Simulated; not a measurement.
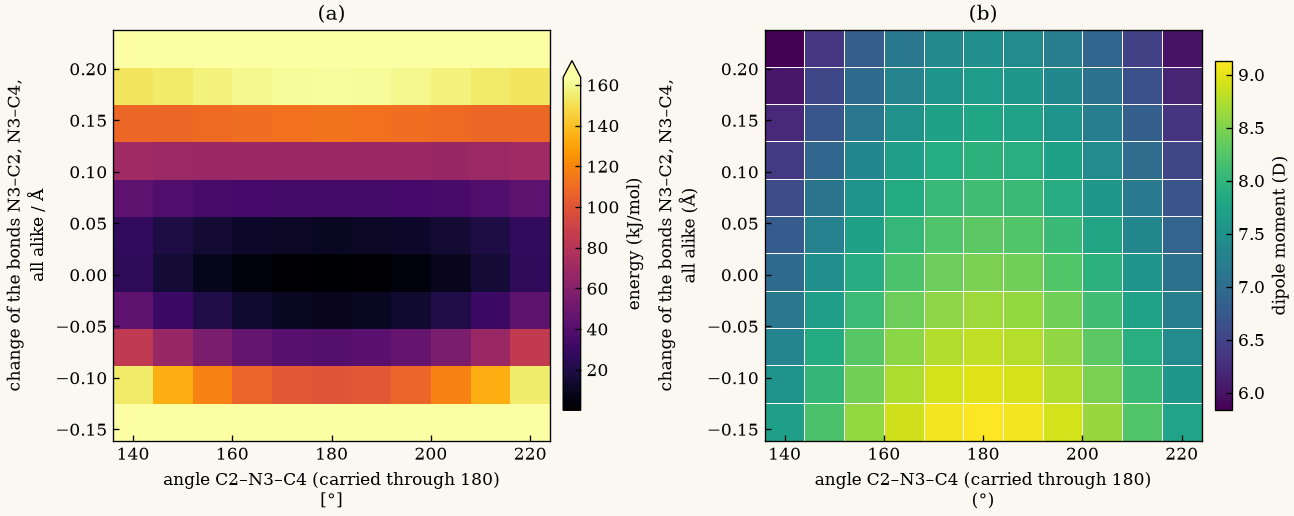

Cu(CNMe)(SH) (C2H4CuNS). Coordinates scanned: (1) angle C2–N3–C4 (carried through 180); (2) change of the bonds N3–C2, N3–C4, all alike. Nothing is relaxed (all other coordinates rigid). Grid: 11 × 11 points. Points are written as (first, second). Energies: kJ/mol, counted from the relaxed molecule at the same level. Level of theory: RKS PBE-D4/def2-SVP.

Panel (a) is the energy; panel (b) is the computed dipole moment, in D.

In the figure: one coloured cell a grid point, one colour for all values above the top of the scale.

**How does the dipole moment vary over the map, and what is it at the lowest grid point?**

Leaving out the highest fifth of the energies, it runs from 6.02 D at (140°, 0.184 Å) to 8.98 D at (180°, −0.106 Å). At the lowest grid point, (180°, 0.003 Å), it is 8.47 D.

```
second ↓, first →   140   148   156   164   172   180   188   196   204   212   220
            0.220  5.83  6.35  6.80  7.16  7.39  7.48  7.42  7.22  6.89  6.47  5.99
            0.184  6.02  6.53  6.98  7.33  7.55  7.63  7.57  7.38  7.06  6.65  6.17
            0.148  6.21  6.72  7.16  7.49  7.71  7.79  7.73  7.54  7.23  6.82  6.34
            0.111  6.40  6.91  7.34  7.67  7.88  7.96  7.90  7.72  7.41  7.01  6.52
            0.075  6.59  7.10  7.53  7.85  8.05  8.13  8.07  7.89  7.59  7.19  6.70
            0.039  6.78  7.29  7.71  8.03  8.22  8.30  8.24  8.06  7.77  7.37  6.88
            0.003  6.97  7.48  7.89  8.20  8.40  8.47  8.42  8.24  7.95  7.55  7.06
           −0.034  7.16  7.67  8.08  8.39  8.58  8.65  8.59  8.42  8.13  7.73  7.24
           −0.070  7.34  7.85  8.26  8.56  8.75  8.81  8.76  8.59  8.30  7.90  7.42
           −0.106  7.52  8.02  8.43  8.73  8.91  8.98  8.92  8.75  8.46  8.07  7.59
           −0.143  7.68  8.19  8.59  8.89  9.07  9.13  9.08  8.91  8.62  8.23  7.75
```

Timing: the run behind this (9 atoms in its input) took 19 min of wall time on one thread of Arm Neoverse N1. Command: `dft run input.yaml --threads 1 --pin off --max-ram 2560MiB --backend cpu --events-out ev --progress --plain --runs-dir out`. The host was shared, and the program was a development build.
